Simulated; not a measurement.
# How the atoms of BeS vibrate

BeS, hexagonal, space group P6₃/mmc (No. 194), with a = 3.437 Å and c = 7.598 Å. The arrows show how the atoms move in three of the vibrations at the zone centre; half a period later all arrows turn round. Modes computed with PBEsol from the forces in 1 × 1 × 1 supercells with displaced atoms, at the computed lattice constants.

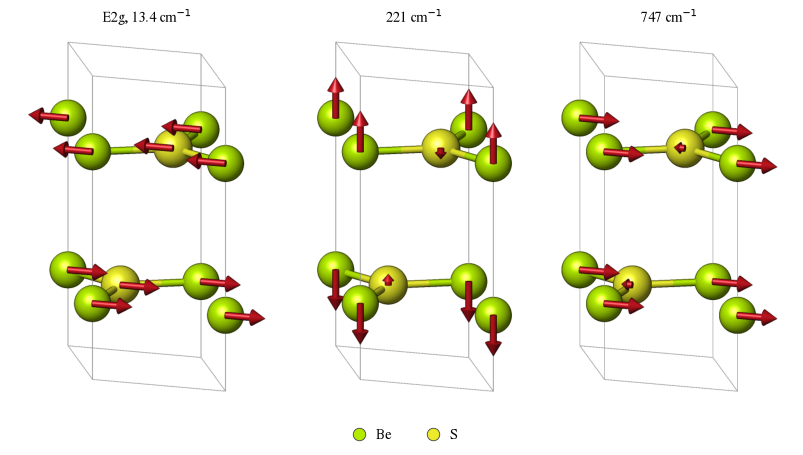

- The E2g mode at 13.4 cm⁻¹ is twofold, so the motion can also point elsewhere; in it S has 78 % of the kinetic energy.
- The mode at 221 cm⁻¹: Be has 79 % of the kinetic energy.
- The mode at 747 cm⁻¹ is twofold, so the motion can also point elsewhere; in it Be has 78 % of the kinetic energy. It absorbs infrared light.
- The electric field that a polar vibration sets up near the zone centre splits off a longitudinal mode at a higher frequency, which isn't drawn here.

The structure was drawn up for calculations; no measured crystal of this kind stands behind it. Its layers are held together partly by dispersion forces, which PBEsol leaves out, so spacings and soft modes between them are uncertain.

Measured cost: 1.9 min on 4 threads of Arm Neoverse V2, shared host (DFPT phonons and Raman tensors, PBEsol, BeS, 4 atoms, k-mesh 9×9×4, cutoff 420 eV).
